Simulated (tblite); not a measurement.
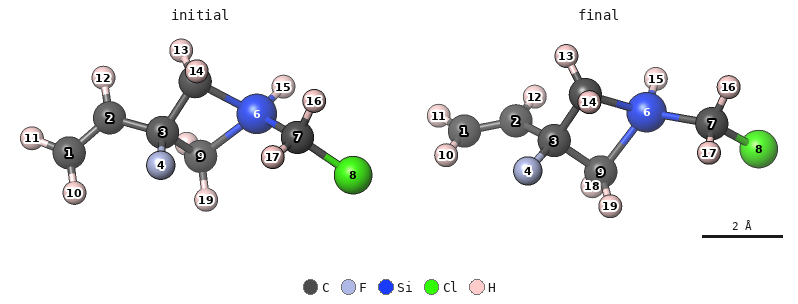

The structure of C₆H₁₀ClFSi before (left) and after (right) a relaxation, at one scale.

The picture is a ball-and-stick view, seen at a tilt.

The calculation used GFN2-xTB geometry optimisation, gas phase (tblite 0.8.0). 

**Describe what moved and what it gained.**

The energy falls by 68.8 kJ/mol in 208 geometry steps. The largest move after the best rigid fit is that of an H atom, 1.24 Å. By element the largest moves are H 1.24 Å, Cl 1.18 Å, F 0.82 Å, C 0.70 Å, Si 0.30 Å. Among the contacts that change: C–Si 1.853 → 1.907 Å, C–H 1.115 → 1.086 Å, C–C 1.344 → 1.319 Å, C–C 1.471 → 1.493 Å. Bond angles that change, for instance: Si–C–H 110.4° → 119.9°, H–C–H 117.1° → 107.9°, C–Si–C 108.8° → 117.5°. Among other motions, torsion angles change about C–C by about 40°, C–C by about 40°, C–Si by about 40°.

The GFN2-xTB geometry optimisation behind this (19 atoms in its input) took 3.5 s on one thread of Arm Neoverse N1, with a peak memory of 0.18 GiB. The host was shared, so the time is rough.
